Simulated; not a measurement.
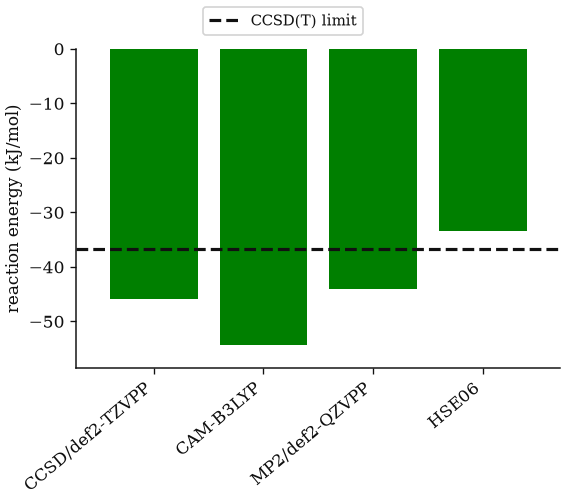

Electronic reaction energy of AlGeNH₅F ([NH2][AlH][GeH2][F]) + HF (F) → GeH₂F₂ ([F][GeH2][F]) + AlNH₄ ([NH2][AlH2]) (SMILES in brackets) at several levels (functionals in def2-TZVPP unless a basis is named), isolated molecules at PBE0-D4 triple-zeta geometries, minima by their frequencies, no zero-point or thermal terms. The line is frozen-core CCSD(T) at the basis limit (MP2 extrapolated from triple and quadruple zeta, plus CCSD(T) less MP2 in a smaller set). The distance of CCSD/def2-TZVPP and MP2/def2-QZVPP to the limit includes basis error. The limit lies 7.0 kJ/mol from CCSD(T)/def2-TZVPP, so the line itself is uncertain by a part of that.

Q: What range do the values span, the line included?

A: From −54.3 kJ/mol (CAM-B3LYP) to −33.5 kJ/mol (HSE06).

Q: What do zero-point energy and temperature add?

A: Zero-point change −3.2 kJ/mol; at 298.15 K and 1 bar the CCSD(T) limit plus thermal terms gives an enthalpy of reaction of −44.4 and a free energy of −42.7 kJ/mol (harmonic PBE0-D4 modes, ideal gas).

Note: no scalar relativity up to krypton; outer-core shells are correlated without core-valence functions, which makes the correlated values less sure; one conformer of each flexible molecule.
